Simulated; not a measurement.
# Simulated STM of H-SiSi-Cl chair, 2 layers, AB

What would an STM show on H-SiSi-Cl chair, 2 layers, AB at several biases?

Main program and level: unnamed code; plane-wave DFT, PBE-D3(BJ), built-in PAW, in the first sound run; inputs show where later runs differ.

## Step 1: Starting point

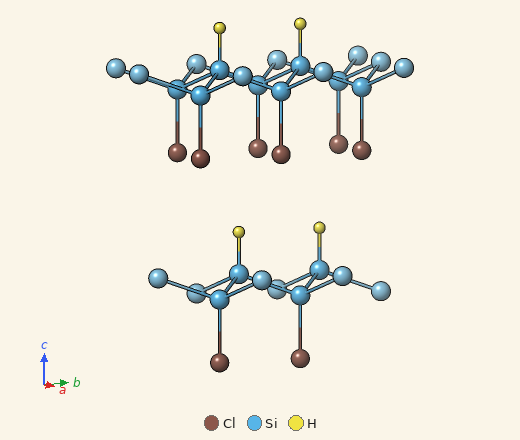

The cell as given, from the side, with the c axis up (chlorine brown, silicon blue, hydrogen yellow). 1×2×1 cells are drawn. Some periodic images of atoms are drawn too.

The cell holds 8 atoms: 2 Cl, 4 Si and 2 H. Its edges and angles: a = 3.663 Å, b = 3.663 Å, c = 53.580 Å, α = 90.0°, β = 90.0°, γ = 120.0°. Vacuum lies along c.

## Step 2: Relaxing the slab

The starting cell is a guess, so the in-plane lattice and the atoms are relaxed first, with the slab cut off from its images along the normal.

The input, input.yaml:

```yaml
crystal:
  lattice:
    - [3.663, 0.0, 0.0]
    - [-1.8315, 3.1722510541, 0.0]
    - [0.0, 0.0, 53.5799999988]
  atoms:
    - { symbol: Cl, position: [0.6666666667, 0.3333333333, 0.3947368421] }
    - { symbol: Si, position: [0.6666666667, 0.3333333333, 0.4344904815] }
    - { symbol: Si, position: [0.3333333333, 0.6666666667, 0.4483016051] }
    - { symbol: H, position: [0.3333333333, 0.6666666667, 0.4748040313] }
    - { symbol: Cl, position: [0.0, 0.0, 0.5251959687] }
    - { symbol: Si, position: [0.0, 0.0, 0.5649496081] }
    - { symbol: Si, position: [0.6666666667, 0.3333333333, 0.5787607316] }
    - { symbol: H, position: [0.6666666667, 0.3333333333, 0.6052631579] }
  periodic: [true, true, false]
kpoints:
  mp_grid: { grid: [9, 9, 1] }
hamiltonian:
  xc: pbe
  dispersion: d3bj
scf:
  occupations: { method: fermi_dirac, width: 0.05 }
  convergence: { dr2_threshold: 1.0e-09 }
relax:
  f_tol: 0.015
  max_steps: 90
  cell: {}
output:
  write_potential: true
  write_density: true
  volumetric_format: npy
```

Started as:

```sh
$ dft run input.yaml --threads 4 --pin off --max-ram 6144MiB --backend cpu --events-out ev --progress --plain --runs-dir out
```

Numbers of over 12 decimals in the logs are rounded to 6 here.

What it wrote:

```text
Warning: relax.cell: scf.convergence.dr2_threshold = 1e-9 eV is looser than the 1.76663463165e-10 eV advised for a relaxation that steers and ends on the stress (1e-10 eV for each atom of the cell: 8, times the square of relax.cell.stress_2d_tol = 0.05 N/m over 21.3 Å (the atoms' height at the walk's start and 5 Å past either face), 2.350e-2 GPa, over a crystal's default 0.05). What an SCF threshold leaves in a stress goes as its square root, and in the free energy as the threshold itself, and one threshold admits the most on a small cell: [figures from the program's tests cut] Set scf.convergence.dr2_threshold to 1.76663463165e-10 eV or tighter. [rest of the remark cut]
Engine: dft, aarch64-unknown-linux-gnu
Pseudopotentials: kind: paw
Pseudopotential: Cl, paw, valence charge 7, recommended cutoff 420 eV (normal), Cl.paw
Pseudopotential: Si, paw, valence charge 4, recommended cutoff 420 eV (normal), Si.paw
Pseudopotential: H, paw, valence charge 1, recommended cutoff 420 eV (normal), H.paw
Functional definition: PBE
  parameter kappa = 0.804
  parameter beta = 0.066725
  exchange = pbe_x(kappa = kappa, mu = beta*pi^2/3)
  correlation = pbe_c(beta = beta)
Crystal: 8 atoms, lattice volume = 622.597 Å³
Basis set: ecut = 420 eV, 12059 PW (Γ), exchange–correlation on 50×50×720 points (8 copies of the dense FFT grid, shifted against one another)
Bands: 24, of which v1, the nominal top of the filled ones, is band 16 counted from 1 (15 counted from 0)
Symmetry: 6 space group operations
Space group: P3m1 (ITA 156), of the structure as read, at distance tolerance 8.5e-5 Å
k-points: 12 of 81 (time reversal used)
Non-local potential: Cl, projectors of the file, l = 0: 2, l = 1: 2, l = 2: 2
Non-local potential: Si, projectors of the file, l = 0: 2, l = 1: 2, l = 2: 2
Non-local potential: H, projectors of the file, l = 0: 2, l = 1: 1
PAW form: soft (Blöchl's): semilocal exchange-correlation on the pseudo side does not see the compensation charge
PAW one-centre angular grid: Cl, 110 points (default); XC on 64 Gauss nodes
PAW one-centre angular grid: Si, 110 points (default); XC on 64 Gauss nodes
PAW one-centre angular grid: H, 110 points (default); XC on 64 Gauss nodes
Initial density: superposition of atomic densities (neutral atoms: chi_scale 0, normalization atom), corrected by the library's trained network
Initial wavefunctions: pseudopotential atomic-orbital guess
Functional: x = pbe(κ = 0.804, μ = 0.219515), c = pbe(β = 0.066725)
SCF iter   1: F=—  HF=-4737.013886 eV  |F-HF|=—  |Δ(HF+E_count)|=         —  Δρ=1.60e-3  dr2=5.48e-2  ethr=1.77e-3  ⟨swp⟩=14.2  Hψ=2676  notcnv=0  defer=6
preconditioner: auto → Resta (q_TF=auto, 1.664 Å⁻¹)  ε∞=1.8  [insulator: Δε(μ)=0.703 eV  Ē_g=9.040 eV  σ=0.050 eV  W_gap=1.00  n_scr=28 (ndim 8)  ℏωp=8.2 eV  f_vac=0.732  D(μ)=0.00/eV (n_scr^D=0)  ε∞_Penn≈1.8  vacuum switching on, ρ_ref=5.9e-3 e/Å³]
SCF iter   2: F=—  HF=-4737.004750 eV  |F-HF|=—  |Δ(HF+E_count)|=   9.14e-3  Δρ=7.80e-4  dr2=2.29e-2  ethr=1.71e-4  ⟨swp⟩=4.9  Hψ=724  notcnv=0  defer=28
SCF iter   3: F=—  HF=-4737.001503 eV  |F-HF|=—  |Δ(HF+E_count)|=   3.25e-3  Δρ=5.06e-4  dr2=4.25e-3  ethr=7.15e-5  ⟨swp⟩=3.5  Hψ=491  notcnv=0  defer=28
SCF iter   4: F=—  HF=-4737.001019 eV  |F-HF|=—  |Δ(HF+E_count)|=   4.84e-4  Δρ=1.98e-4  dr2=5.47e-4  ethr=1.33e-5  ⟨swp⟩=2.7  Hψ=558  notcnv=0  defer=25
SCF iter   5: F=—  HF=-4737.001027 eV  |F-HF|=—  |Δ(HF+E_count)|=   8.11e-6  Δρ=6.11e-5  dr2=7.51e-5  ethr=1.71e-6  ⟨swp⟩=3.1  Hψ=574  notcnv=0  defer=25
SCF iter   6: F=—  HF=-4737.000996 eV  |F-HF|=—  |Δ(HF+E_count)|=   3.13e-5  Δρ=2.60e-5  dr2=4.77e-5  ethr=2.35e-7  ⟨swp⟩=2.5  Hψ=446  notcnv=0  defer=25
SCF iter   7: F=—  HF=-4737.000992 eV  |F-HF|=—  |Δ(HF+E_count)|=   4.32e-6  Δρ=1.00e-5  dr2=5.16e-6  ethr=1.49e-7  ⟨swp⟩=1.8  Hψ=336  notcnv=0  defer=25
SCF iter   8: F=—  HF=-4737.001000 eV  |F-HF|=—  |Δ(HF+E_count)|=   8.66e-6  Δρ=4.58e-6  dr2=9.07e-7  ethr=1.61e-8  ⟨swp⟩=2.7  Hψ=474  notcnv=0  defer=25
SCF iter   9: F=—  HF=-4737.001017 eV  |F-HF|=—  |Δ(HF+E_count)|=   1.63e-5  Δρ=2.10e-6  dr2=1.56e-7  ethr=2.83e-9  ⟨swp⟩=2.3  Hψ=397  notcnv=0  defer=27
SCF iter  10: F=—  HF=-4737.001017 eV  |F-HF|=—  |Δ(HF+E_count)|=   1.18e-8  Δρ=4.92e-7  dr2=1.51e-9  ethr=4.86e-10  ⟨swp⟩=2.7  Hψ=466  notcnv=0  defer=27
SCF iter  11: F=-4737.001017 eV  HF=-4737.001017 eV  |F-HF|=3.64e-11  |Δ(HF+E_count)|=   3.36e-9  Δρ=1.46e-7  dr2=2.71e-10  ethr=3.13e-12  ⟨swp⟩=11.7  Hψ=2207  notcnv=0
SCF 1 converged in 11 iterations: F = -4737.001017 eV  dr2 = 2.71e-10
  greatest PAW one-centre occupation: 0.910 electrons in one spin orbital (limit 2), on the Cl atom at site 4 (counted from 0), in its partial waves of l = 0
relax step   1: F+E_penalty+E_count = -4737.00101657 eV  Δ(F+E_penalty+E_count) = +0.000e0 eV  max|allowed force component| = 1.818e0 eV/Å  Δτ_max = 0.0000 Å  P = +12.563 N/m  Ω = 622.597 Å³  fix = [c, alpha, beta]  reactions: c +0.000 N/m  (11 SCF iters, accepted)
Crystal: 8 atoms, lattice volume = 669.039 Å³
Basis set: ecut = 420 eV, 13127 PW (Γ), exchange–correlation on 50×50×720 points (8 copies of the dense FFT grid, shifted against one another)
Initial density: handed on by an earlier stage of this run
Initial wavefunctions: those handed on with the density
iter 1 solved again at ethr=1.72e-3 eV; its pass at ethr=3.10e-3 eV (dr2=5.51e-1 eV) is discarded
SCF iter   1: F=—  HF=-4737.682301 eV  |F-HF|=—  |Δ(HF+E_count)|=         —  Δρ=1.01e-2  dr2=5.68e-1  ethr=1.72e-3  ⟨swp⟩=1.5  Hψ=2430  notcnv=0
preconditioner: auto → LDOS  [insulator: Δε(μ)=0.356 eV  Ē_g=8.990 eV  σ=0.050 eV  W_gap=0.94  n_scr=28 (ndim 8)  ℏωp=7.9 eV  f_vac=0.746  D(μ)=0.10/eV (n_scr^D=2)  ε∞_Penn≈1.8  β→1.0]
SCF iter   2: F=—  HF=-4737.909486 eV  |F-HF|=—  |Δ(HF+E_count)|=   2.27e-1  Δρ=6.12e-3  dr2=1.81e0  ethr=1.72e-3  ⟨swp⟩=5.4  Hψ=916  notcnv=0  defer=1  recentre
SCF iter   3: F=—  HF=-4737.659961 eV  |F-HF|=—  |Δ(HF+E_count)|=   2.50e-1  Δρ=4.94e-3  dr2=4.23e-1  ethr=1.72e-3  ⟨swp⟩=5.2  Hψ=758  notcnv=0  defer=30
SCF iter   4: F=—  HF=-4737.592558 eV  |F-HF|=—  |Δ(HF+E_count)|=   6.74e-2  Δρ=5.36e-4  dr2=4.44e-3  ethr=1.32e-3  ⟨swp⟩=4.0  Hψ=563  notcnv=0  defer=31
SCF iter   5: F=—  HF=-4737.591466 eV  |F-HF|=—  |Δ(HF+E_count)|=   1.09e-3  Δρ=2.30e-4  dr2=1.25e-3  ethr=1.39e-5  ⟨swp⟩=3.3  Hψ=631  notcnv=0  defer=32
SCF iter   6: F=—  HF=-4737.591349 eV  |F-HF|=—  |Δ(HF+E_count)|=   1.17e-4  Δρ=1.05e-4  dr2=2.18e-4  ethr=3.90e-6  ⟨swp⟩=2.2  Hψ=342  notcnv=0  defer=32
[...]
relax step   5: F+E_penalty+E_count = -4737.68189615 eV  Δ(F+E_penalty+E_count) = -1.000e-3 eV  max|allowed force component| = 8.779e-3 eV/Å  Δτ_max = 0.0118 Å  P = +0.013 N/m  Ω = 696.658 Å³  energy of the carried Pulay correction = -4.504e-3 eV  fix = [c, alpha, beta]  reactions: c +0.000 N/m  (8 SCF iters, accepted)
[...]
relax step   6: F+E_penalty+E_count = -4737.68969257 eV  Δ(F+E_penalty+E_count) = -7.796e-3 eV  max|allowed force component| = 8.572e-3 eV/Å  Δτ_max = 0.0000 Å  P = +0.100 N/m  Ω = 696.658 Å³  fix = [c, alpha, beta]  reactions: c +0.000 N/m  stress off target by 9.97e-2 N/m on what of the cell is left free  SCF on the basis re-selected at this cell (its energy is not comparable with the rows above)  (9 SCF iters)
[...]
relax step   7: F+E_penalty+E_count = -4737.68970704 eV  Δ(F+E_penalty+E_count) = -1.447e-5 eV  max|allowed force component| = 3.640e-3 eV/Å  Δτ_max = 0.0038 Å  P = +0.011 N/m  Ω = 697.508 Å³  energy of the carried Pulay correction = -4.597e-5 eV  fix = [c, alpha, beta]  reactions: c +0.000 N/m  (8 SCF iters, accepted)
iter 1 solved again at ethr=1.02e-6 eV; its pass at ethr=3.10e-3 eV (dr2=3.28e-4 eV) is discarded
SCF iter   1: F=—  HF=-4737.689512 eV  |F-HF|=—  |Δ(HF+E_count)|=         —  Δρ=5.82e-6  dr2=3.23e-8  ethr=1.02e-6  ⟨swp⟩=4.8  Hψ=3662  notcnv=0
eigensolver tolerance schedule: the retry pair's looser diagonalisation over-reported the residual by 10148.82 of it (diagonalisation noise at an unbounded share of the residual, at the tolerance the schedule requests for it); recorded, not acted on — ethr = c·dr2/N_el stays at c = 1.0e-1
preconditioner: auto → Resta (q_TF=auto, 1.632 Å⁻¹)  ε∞=1.8  [insulator: Δε(μ)=0.675 eV  Ē_g=8.295 eV  σ=0.050 eV  W_gap=1.00  n_scr=26 (ndim 8)  ℏωp=7.4 eV  f_vac=0.744  D(μ)=0.00/eV (n_scr^D=0)  ε∞_Penn≈1.8  vacuum switching on, ρ_ref=5.0e-3 e/Å³]
SCF iter   2: F=—  HF=-4737.689713 eV  |F-HF|=—  |Δ(HF+E_count)|=   2.01e-4  Δρ=3.04e-6  dr2=2.34e-8  ethr=1.01e-10  ⟨swp⟩=5.3  Hψ=1048  notcnv=0
SCF iter   3: F=—  HF=-4737.689723 eV  |F-HF|=—  |Δ(HF+E_count)|=   1.05e-5  Δρ=2.36e-6  dr2=5.02e-9  ethr=7.30e-11  ⟨swp⟩=2.1  Hψ=353  notcnv=0
SCF iter   4: F=—  HF=-4737.689747 eV  |F-HF|=—  |Δ(HF+E_count)|=   2.43e-5  Δρ=1.05e-6  dr2=1.72e-9  ethr=1.57e-11  ⟨swp⟩=2.7  Hψ=506  notcnv=0
iter 5 met the thresholds in force, and the SCF goes on: an eigenvalue changes by 25.59 meV, over its tolerance of 1.06 meV (output.eigenvalues, Limitations)
SCF iter   5: F=-4737.689759 eV  HF=-4737.689758 eV  |F-HF|=1.22e-6  |Δ(HF+E_count)|=   1.03e-5  Δρ=1.95e-7  dr2=1.20e-10  ethr=3.13e-12  ⟨swp⟩=19.6  Hψ=2827  notcnv=0
iter 6 met the thresholds in force, and the SCF goes on: an eigenvalue changes by 1.95 meV, over its tolerance of 1.01 meV (output.eigenvalues, Limitations)
SCF iter   6: F=-4737.689759 eV  HF=-4737.689759 eV  |F-HF|=4.51e-8  |Δ(HF+E_count)|=   1.17e-6  Δρ=2.54e-8  dr2=4.44e-12  ethr=1.00e-12  ⟨swp⟩=10.9  Hψ=1875  notcnv=0
Mixer restart at iter 6: flushing history
SCF iter   7: F=-4737.689759 eV  HF=-4737.689759 eV  |F-HF|=3.00e-11  |Δ(HF+E_count)|=   4.51e-8  Δρ=2.15e-8  dr2=1.51e-11  ethr=1.00e-12  ⟨swp⟩=8.8  Hψ=1654  notcnv=0
SCF 8 converged in 7 iterations: F = -4737.689759 eV  dr2 = 1.51e-11
relax step   8: F+E_penalty+E_count = -4737.68975895 eV  Δ(F+E_penalty+E_count) = -5.191e-5 eV  max|allowed force component| = 3.637e-3 eV/Å  Δτ_max = 0.0000 Å  P = +0.011 N/m  Ω = 697.508 Å³  fix = [c, alpha, beta]  reactions: c +0.000 N/m  stress off target by 1.09e-2 N/m on what of the cell is left free  SCF on the basis re-selected at this cell (its energy is not comparable with the rows above)  (7 SCF iters)
basis re-selected at this cell: Δ(F+E_penalty+E_count) = -5.191e-5 eV, ΔP = +0.000 N/m vs the last step (what re-selecting the basis moved, of the pressure what is left beyond the Pulay correction that the steps carried, after the strain that the cell walked since its last selection, with what the two solves' SCF thresholds leave and, on support functions, any second-order correction that the steps lacked; it is no m [...]
WARN: The output density's exchange-correlation potential varies sharply where the density is thin. Do not read a vacuum level from v_tot or v_xc, or from such a field of the output density. On a cell that repeats whose density bears no net charge and no dipole along the vacuum's axis use v_es (v_loc + v_h of the components); under efield.dipole_correction with no amplitude use v_es + v_field, which holds any externa [...]
SCF converged after 7 iterations
an eigenvalue changed by more than its tolerance at an iteration that met the thresholds in force, so the SCF went on 2 times, its first undamped step at iteration 6: the last check found none over its tolerance
Free energy (F): -4737.689759 eV
Harris-Foulkes:  -4737.689759 eV  (|F-HF|=3.00e-11)
Internal energy: -4737.689687 eV  (E = F + TS)
E sigma→0 (E₀):  -4737.689723 eV
Entropy (-TS):   -0.000072 eV (-0.009 meV/atom)
Fermi energy:    -4.530934 eV
--- Per-component energies (eV) ---
  E_band       = -353.115900
  E_kinetic    = 510.489105
  E_local      = -66963.683663  (includes V_loc(G=0)·N_el)
  E_nonlocal   = 163.567523
  E_hartree    = 33196.880977
  E_xc         = -451.740706
  E_vxc        = -452.371804  (∫ρ·V_xc dr)
  E_paw        = -3370.729451  (= ΣΔE_a)
  E_vpaw       = -4.876314  (= ΣTr[D̂ρ^β])
  E_aug_tail   = -0.002243  (compensation charges beyond the density's cutoff)
  E_ewald      = 32178.728051
  E_disp       = -1.199280  (pairwise vdW)
  E_smearing   = -0.000072  (= −TS)
  E_closure    = -0.000000  (closes the sum)
  Σ components = -4737.689759   (vs F -4737.689759, Δ=0.00e0)
--- Forces (eV/Å), atoms counted from 1 ---
  atom   1  Cl     0.00000000    -0.00000000    -0.00236439
  atom   2  Si     0.00000000     0.00000000     0.00260712
  atom   3  Si     0.00000000    -0.00000000     0.00157207
  atom   4  H      0.00000000    -0.00000000    -0.00183030
  atom   5  Cl    -0.00000000    -0.00000000    -0.00308832
  atom   6  Si     0.00000000     0.00000000     0.00363802
  atom   7  Si     0.00000000    -0.00000000     0.00137645
  atom   8  H      0.00000000    -0.00000000    -0.00190305
  max |Σ_I F_I| component: 7.60e-6 eV/Å
--- 2D stress c σ (N/m, compression-positive) ---
        0.010941       0.000000       0.000000
        0.000000       0.010941      -0.000000
        0.000000      -0.000000       0.000000
  P = ½ c Tr σ = 0.0109 N/m
--- Band table (eV; the first three rows and the last of 12) ---
  k-point 0: bands = [... 12 lower, -6.0541, -6.0541, -4.8490, -4.8490, -4.1743, -2.9833, -2.3372, -2.3372, ... 4 higher]
  k-point 1: bands = [... 12 lower, -6.8744, -6.2667, -5.6676, -5.0608, -3.6621, -2.5109, -2.4568, -1.8620, ... 4 higher]
  k-point 2: bands = [... 12 lower, -7.4222, -6.6639, -6.6404, -5.4555, -3.6659, -2.5344, -2.4085, -1.3164, ... 4 higher]
  k-point 11: bands = [... 12 lower, -8.3112, -8.2718, -7.1791, -7.0246, -2.5558, -1.6932, -1.3823, -0.8456, ... 4 higher]
  the weakly bound empty levels are not read free of the cell's end (no_gap_told)
--- Relaxed structure (6 steps of the walk, 6 accepted, 2 SCFs on fresh bases) ---
  F+E_penalty+E_count = -4737.68975895 eV   max|allowed force component| = 3.637e-3 eV/Å   (the final SCF, on the basis selected at the relaxed cell)
  cell:  # Å, volume = 697.5084 Å³
    - [3.877109, 0, 0]
    - [-1.938555, 3.357675, 0]
    - [0, 0, 53.5799999988]
  atoms:
    - { symbol: Cl, position: [0.666667, 0.333333, 0.400273] }
    - { symbol: Si, position: [0.666667, 0.333333, 0.438926] }
    - { symbol: Si, position: [0.333333, 0.666667, 0.452543] }
    - { symbol: H, position: [0.333333, 0.666667, 0.480567] }
    - { symbol: Cl, position: [1.2508356782453586e-17, -9.251858538489117e-17, 0.520726] }
    - { symbol: Si, position: [1.1309565393803275e-17, -9.251858538489117e-17, 0.559373] }
    - { symbol: Si, position: [0.666667, 0.333333, 0.573010] }
    - { symbol: H, position: [0.666667, 0.333333, 0.601085] }
```

Wall time 59 s (4 threads of Arm Neoverse V1, shared host); peak memory 0.98 GiB; 3.7 min of CPU time.

Relaxation path:

```tsv
step	energy less that of the first step (eV)	largest force component (eV/Å)	volume (Å³)
1	0.0000	1.8177	622.60
2	-0.5905	0.5736	669.04
3	-0.6753	0.1597	689.13
4	-0.6799	0.0980	697.90
5	-0.6809	0.0088	696.66
6*	-0.6887	0.0086	696.66
7	-0.6887	0.0036	697.51
8*	-0.6887	0.0036	697.51
```

Relaxation steps marked * repeat the geometry before them on a plane-wave basis chosen anew for their cell, so energy and pressure can jump there.

Forces are held to the 6 operations that the run works with; a distortion that breaks them can't arise in this run.

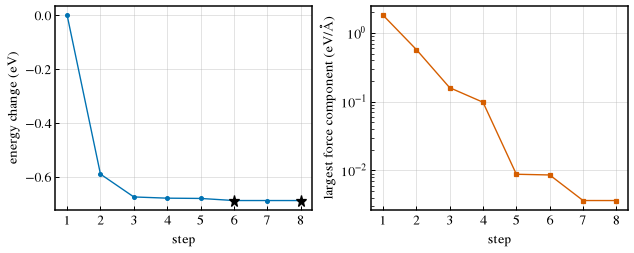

Energy and largest force along the relaxation. Stars mark steps on a basis chosen anew.

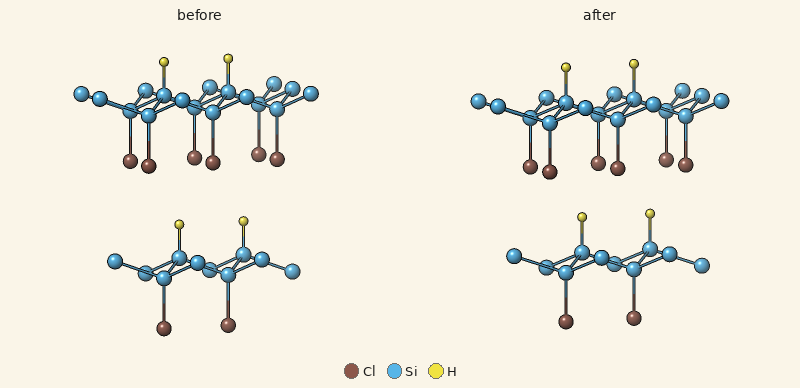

The structure before and after the relaxation, drawn at the same scale.

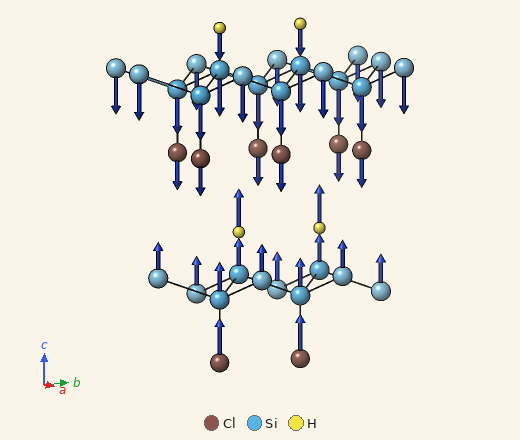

Displacements in the relaxation, exaggerated, measured against the changing cell; the longest in the cell stands for 0.31 Å. 1×2×1 cells are drawn. Some periodic images of atoms are drawn too.

```tsv
cell as run	before	after	change
a (Å)	3.663	3.877	+5.8 %
b (Å)	3.663	3.877	+5.8 %
```

The atoms that moved most (Å, along periodic axes as changes of fractional coordinates times the final cell, across vacuum about the mean position):

```tsv
atom	dx	dy	dz	length
H4	0.000	0.000	0.309	0.309
Si7	0.000	0.000	-0.308	0.308
Si6	0.000	0.000	-0.299	0.299
Cl1	0.000	0.000	0.297	0.297
Cl5	0.000	0.000	-0.239	0.239
Si2	0.000	0.000	0.238	0.238
Si3	0.000	0.000	0.227	0.227
H8	0.000	0.000	-0.224	0.224
```

The relaxed structure:

```cif
data_structure
_symmetry_space_group_name_H-M 'P 1'
_symmetry_Int_Tables_number 1
_cell_length_a 3.8771
_cell_length_b 3.8771
_cell_length_c 53.5800
_cell_angle_alpha 90.000
_cell_angle_beta 90.000
_cell_angle_gamma 120.000
_cell_volume 697.51
loop_
_atom_site_label
_atom_site_type_symbol
_atom_site_fract_x
_atom_site_fract_y
_atom_site_fract_z
_atom_site_occupancy
Cl1 Cl 0.66667 0.33333 0.40027 1
Si2 Si 0.66667 0.33333 0.43893 1
Si3 Si 0.33333 0.66667 0.45254 1
H4 H 0.33333 0.66667 0.48057 1
Cl5 Cl 0.00000 0.00000 0.52073 1
Si6 Si 0.00000 0.00000 0.55937 1
Si7 Si 0.66667 0.33333 0.57301 1
H8 H 0.66667 0.33333 0.60108 1
```

The lattice constant a goes from 3.663 to 3.877 Å.

[end of part 1 of 3]

[Logs are printed without paths, hosts, clocks, repeated set-up lines and the standing remarks that a program may print on its own settings, such as how far it seeks lower states.]

[Hosts, paths, dates, database ids (printed as entryN), source tags and the programs' standing remarks are cut or masked in the printed files.]
